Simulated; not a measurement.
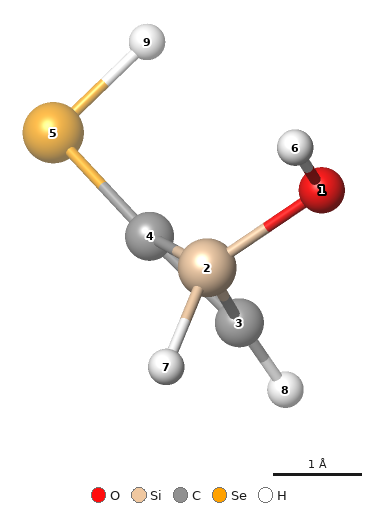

C$_{2}$H$_{4}$OSeSi (coarse preliminary run), before the relaxation. A ball-and-stick model, seen from a free direction.

The start comes from a force field.

The calculation used RKS PBE-D4/def2-SVP.

Input file:
```yaml
crystal:
  periodic: [false, false, false]
  atoms:
    - {symbol: O, position_ang: [-0.600800, 0.593800, -1.757200]}
    - {symbol: Si, position_ang: [0.599100, 0.423900, -0.616400]}
    - {symbol: C, position_ang: [0.522400, -1.195400, -0.041600]}
    - {symbol: C, position_ang: [0.148600, -0.185200, 0.904300]}
    - {symbol: Se, position_ang: [-0.668200, 0.178100, 2.615500]}
    - {symbol: H, position_ang: [-0.627400, 1.621000, -1.984700]}
    - {symbol: H, position_ang: [2.020200, 0.700000, -1.004900]}
    - {symbol: H, position_ang: [0.780500, -2.227400, -0.242200]}
    - {symbol: H, position_ang: [-2.086000, 0.044900, 2.110000]}
basis:
  gaussian: {orbitals: def2-SVP}
hamiltonian: {xc: pbe, dispersion: d4}
relax: {f_tol: 0.03, max_steps: 200}
```

Launched with:
```bash
dft run in.yaml --threads 4 --pin off --events-out ev --progress --plain --max-ram 10444MiB
```

**Predict the outcome.**

H9 moves most after the best rigid fit: 1.14 Å. By element the largest moves are H 1.14 Å, Se 0.89 Å, C 0.37 Å, O 0.26 Å, Si 0.17 Å. Some distances before and after: Si2–C4 1.699 → 1.824 Å, Si2–C3 1.720 → 1.803 Å, O1–H6 1.052 → 0.973 Å, C3–C4 1.434 → 1.369 Å. Among the angles between lasting bonds that change: C3–Si2–H7 107.6° → 124.6°, O1–Si2–C3 107.0° → 121.2°, C4–C3–H8 148.9° → 135.5°. Among other motions, torsion angles change about C4–Se5 by about 95°. Over 14 geometry steps the energy falls by 37.0 kcal/mol. The largest force component goes from 4 to 0.0065 eV/Å.

History of the run:

| step | E − E(0), kcal/mol | largest force component, eV/Å |
| --- | --- | --- |
| 0 | 0.00 | 3.9635 |
| 1 | -20.85 | 1.9894 |
| 2 | -28.37 | 0.7830 |
| 3 | -29.73 | 0.3261 |
| 4 | -30.23 | 0.9215 |
| 5 | -31.10 | 0.6517 |
| 6 | -32.24 | 0.8804 |
| 7 | -33.95 | 0.7598 |
| 8 | -35.32 | 0.3998 |
| 9 | -36.63 | 0.2313 |
| 10 | -36.81 | 0.2027 |
| 11 | -36.84 | 0.4440 |
| 12 | -36.96 | 0.0953 |
| 13 | -36.98 | 0.0565 |
| 14 | -37.00 | 0.0065 |

Final geometry:

```xyz
9

O    -0.5494    0.6931   -1.9935
Si    0.4842    0.3491   -0.7180
C     0.5713   -1.3056   -0.0061
C    -0.1065   -0.4449    0.8148
Se   -1.0056   -0.6349    2.4598
H    -0.3750    1.5415   -2.4364
H     1.6163    1.3324   -0.7273
H     0.8229   -2.3782    0.0166
H    -1.3698    0.8012    2.5728
```

The end point in the same view:

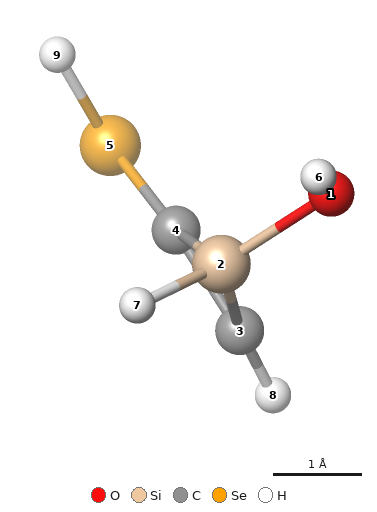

The run behind this (9 atoms in its input) took 21 s on 4 threads of Arm Neoverse V1. The host was shared with other jobs. The program was a development build.
